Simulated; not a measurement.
# Calculations on BNH₄S₂

## 1. Relaxation

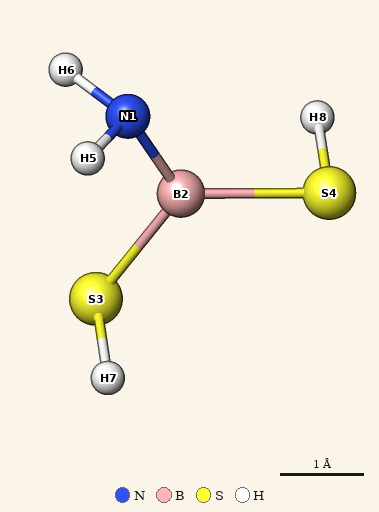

BNH₄S₂ (coarse preliminary run), before the relaxation. Style: ball-and-stick. Shown at a tilt.

Method: RKS PBE-D4/def2-SVP.

The input:
```yaml
crystal:
  periodic: [false, false, false]
  atoms:
    - {symbol: N, position_ang: [-0.684000, 1.053600, -0.305000]}
    - {symbol: B, position_ang: [-0.048900, -0.221000, 0.007400]}
    - {symbol: S, position_ang: [1.737300, -0.241200, 0.494500]}
    - {symbol: S, position_ang: [-0.937400, -1.818200, -0.093400]}
    - {symbol: H, position_ang: [-0.188200, 1.537500, -1.107800]}
    - {symbol: H, position_ang: [-0.633600, 1.727500, 0.521700]}
    - {symbol: H, position_ang: [2.213900, -0.380500, -0.824300]}
    - {symbol: H, position_ang: [-1.366800, -1.714800, 1.251100]}
basis:
  gaussian: {orbitals: def2-SVP}
hamiltonian: {xc: pbe, dispersion: d4}
relax: {f_tol: 0.03, max_steps: 250}
```

Q: Predict the outcome.

A: The optimiser took 17 steps. The atom that moves furthest after the best rigid fit is H5 (1.91 Å). Largest moves by element: H 1.91 Å, S 0.83 Å, B 0.33 Å, N 0.28 Å. Among the contacts that change: S4–H8 1.415 → 1.363 Å, S3–H7 1.409 → 1.360 Å, N1–H6 1.068 → 1.019 Å, N1–B2 1.458 → 1.410 Å. Among the angles between lasting bonds that change: B2–N1–H5 110.9° → 123.6°, B2–N1–H6 111.4° → 122.8°, H5–N1–H6 106.0° → 113.7°. Among other motions, groups turn about B2–S4 by about 95°, B2–S3 by about 80°.

The structure at the end:

```xyz
8

N    -0.5757    1.0969   -0.0491
B     0.2344   -0.0551    0.0124
S     2.0531    0.1408   -0.1735
S    -0.4286   -1.7430    0.2951
H    -1.5798    1.0890    0.1210
H    -0.2004    2.0256   -0.2390
H     2.3407   -1.1866   -0.2393
H    -1.7513   -1.4246    0.2166
```

After the run, drawn alike:

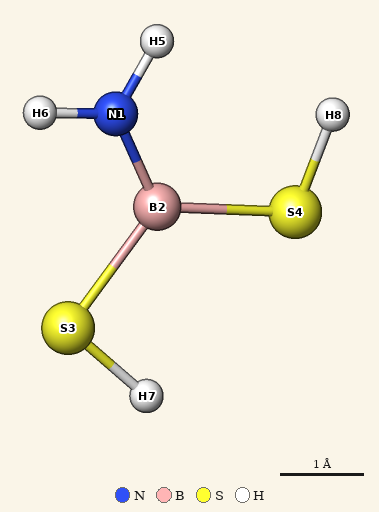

## 2. Relaxation

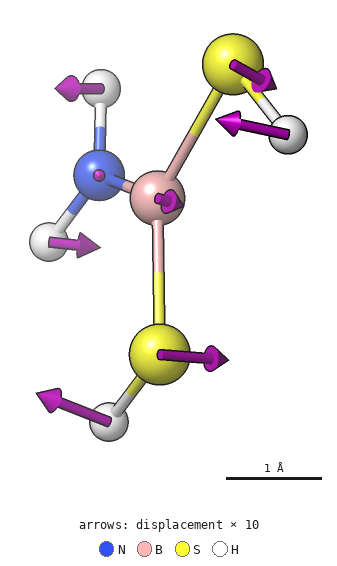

A relaxation of BNH4S2. The starting structure is drawn; purple arrows show the displacements, 10 times their true length. The two geometries are superimposed by the best rigid fit.

The picture is a ball-and-stick view, seen from a free direction.

All numbers below come from an electronic-structure code, RKS PBE0-D4/def2-TZVP. Settings: force threshold 0.005 eV/Å; at most 200 steps.

**Describe the change and its energy.**

After 6 accepted moves (7 points after the start) the energy has fallen by 2.86 kJ/mol. The largest force component goes from 0.65 to 0.002 eV/Å. The line search rejected the trial step at point 6 of the run, counted from 0. The largest move after the best rigid fit is that of an H atom, 0.093 Å. By element the largest moves are H 0.093 Å, S 0.091 Å, B 0.037 Å, N 0.009 Å. Some distances before and after: H–S 1.360 → 1.341 Å, B–S 1.835 → 1.820 Å, H–N 1.018 → 1.004 Å, B–N 1.410 → 1.397 Å. The run took roughly 40 core-seconds on a shared host.

## 3. A change

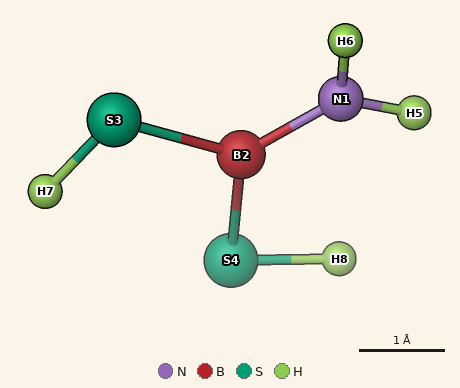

Reference structure: BNH$_{4}$S$_{2}$. Style: ball-and-stick. Shown from a free direction.

All numbers below come from an electronic-structure code, RKS r2SCAN-D4/def2-TZVPP.

The variant: All atoms are moved at random (σ = 0.04 Å) from the PBE0-D4/def2-TZVP minimum.

Input file:
```yaml
crystal:
  periodic: [false, false, false]
  atoms:
    - {symbol: N, position_ang: [-0.524374, 1.098784, 0.025726]}
    - {symbol: B, position_ang: [0.256356, -0.020683, -0.008146]}
    - {symbol: S, position_ang: [2.001838, 0.094874, -0.043614]}
    - {symbol: S, position_ang: [-0.458530, -1.759679, -0.016004]}
    - {symbol: H, position_ang: [-1.571347, 1.078038, -0.034211]}
    - {symbol: H, position_ang: [-0.192017, 2.039723, -0.043854]}
    - {symbol: H, position_ang: [2.332844, -1.152744, -0.093449]}
    - {symbol: H, position_ang: [-1.768696, -1.395893, -0.014405]}
basis:
  gaussian: {orbitals: def2-TZVPP}
hamiltonian: {xc: r2scan, dispersion: d4}
output: {forces: true}
```

**What does the calculation give for the changed structure?**

Energy change: +4.91 kcal/mol. The largest force is 3.1 eV/Å, on N1. The forces mostly point back along the displacements (cosine −0.71). At other levels of theory the same distortion costs 4.98 kcal/mol (RKS PBE-D4/def2-TZVPP), 4.85 kcal/mol (RKS PBE0-D4/def2-TZVPP), 4.89 kcal/mol (RKS wB97M-V/def2-TZVPP), 5.16 kcal/mol (RHF-CCSD(T), frozen core/def2-TZVPP). Among the bonded contacts that change: B2–S3 1.824 → 1.750 Å, B2–S4 1.820 → 1.880 Å, S3–H7 1.341 → 1.292 Å, N1–H5 1.004 → 1.049 Å. Bond angles that change, for instance: B2–S3–H7 97.0° → 101.1°, H5–N1–H6 113.9° → 110.3°.

## 4. Distortion

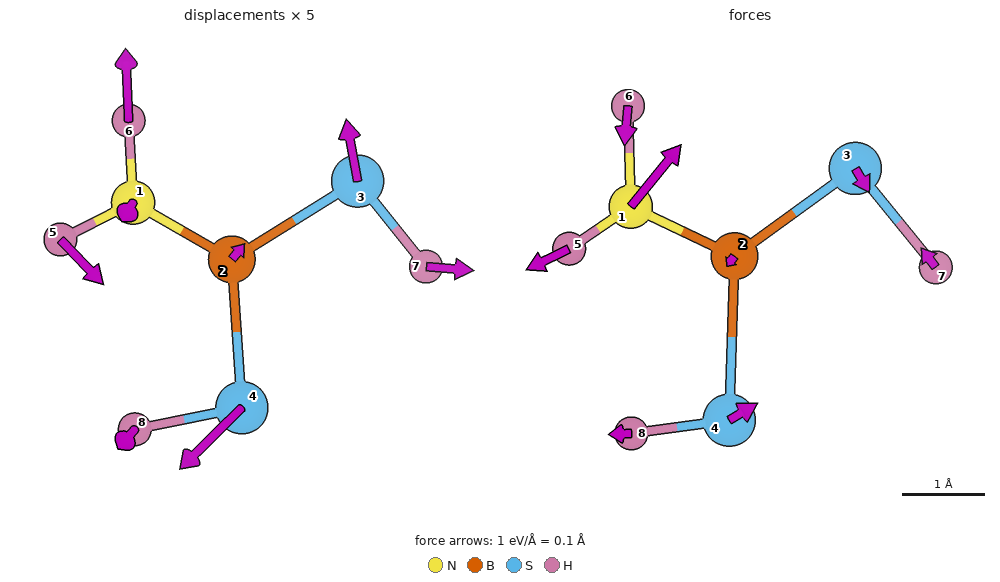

Left: BNH4S2, with purple arrows for the displacements applied to it. Right: the displaced structure with the computed forces. The picture is a ball-and-stick view, seen face on.

The calculation used RKS PBE-D4/def2-TZVPP.

> Where do the forces point?

All atoms are moved at random (σ = 0.12 Å) from the PBE0-D4/def2-TZVP minimum. Energy change: +45.3 kcal/mol. The largest force is 10 eV/Å, on N1. The forces point partly back along the displacements (cosine −0.53). At other levels of theory the same distortion costs 48.0 kcal/mol (RKS r2SCAN-D4/def2-TZVPP), 49.4 kcal/mol (RKS PBE0-D4/def2-TZVPP), 49.0 kcal/mol (RKS wB97M-V/def2-TZVPP), 48.0 kcal/mol (RHF-CCSD(T), frozen core/def2-TZVPP). Some distances before and after: N1–H6 1.005 → 1.253 Å, S3–H7 1.341 → 1.564 Å, B2–S4 1.820 → 2.010 Å, N1–H5 1.004 → 0.914 Å. Among the angles between lasting bonds that change: N1–B2–S4 123.5° → 113.7°, S3–B2–S4 118.0° → 127.5°.
